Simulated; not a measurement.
# Pair distribution of 63SiO₂–14B₂O₃–11Na₂O–11CaO (mol %) glass

A 63SiO₂–14B₂O₃–11Na₂O–11CaO (mol %) glass at 2.50 g/cm³. The cell comes from a melt at 3000 K, run with Guillot and Sator's pair potential (2007) with the boron terms of Wang and co-workers (2018) and cooled to 300 K at 30 K/ps; the structure is a snapshot at 300 K. g(r) compares the number of pairs at each distance with that of a uniform spread of atoms, here smoothed by 0.05 Å. Other pairs aren't drawn.

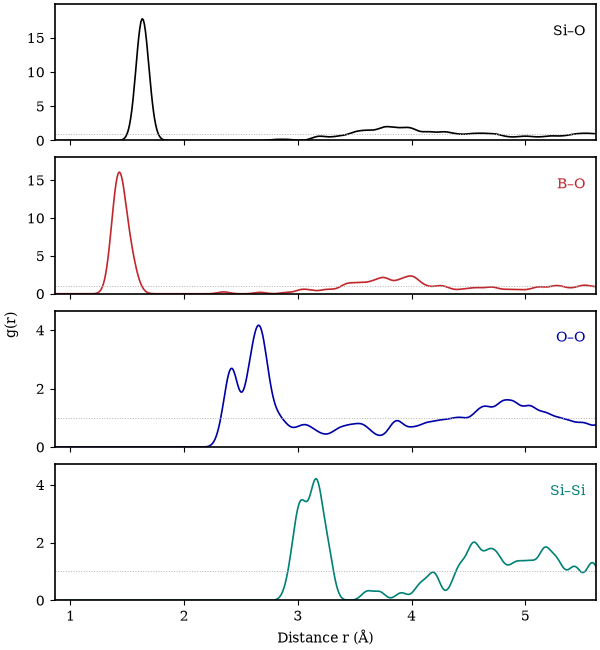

The Si–O bonds average 1.64 Å, with a spread of 0.03 Å, and no Si–O pair lies between 1.73 and 2.79 Å, so neighbours can be counted without a choice of cutoff: every Si atom has four. The B–O bonds average 1.45 Å, with a spread of 0.05 Å, and no B–O pair lies between 1.59 and 2.34 Å, so neighbours can be counted without a choice of cutoff: 3.60 for each B atom on average. The curves end at 5.6 Å, half the width of the periodic box.

Values given without a source come from calculations.

Run time: 26 s on 8 threads of Arm Neoverse N1, shared host (SCF, PBE, Na8Ca4Si22B10O67, 111 atoms, k-mesh 1×1×1, cutoff 420 eV).
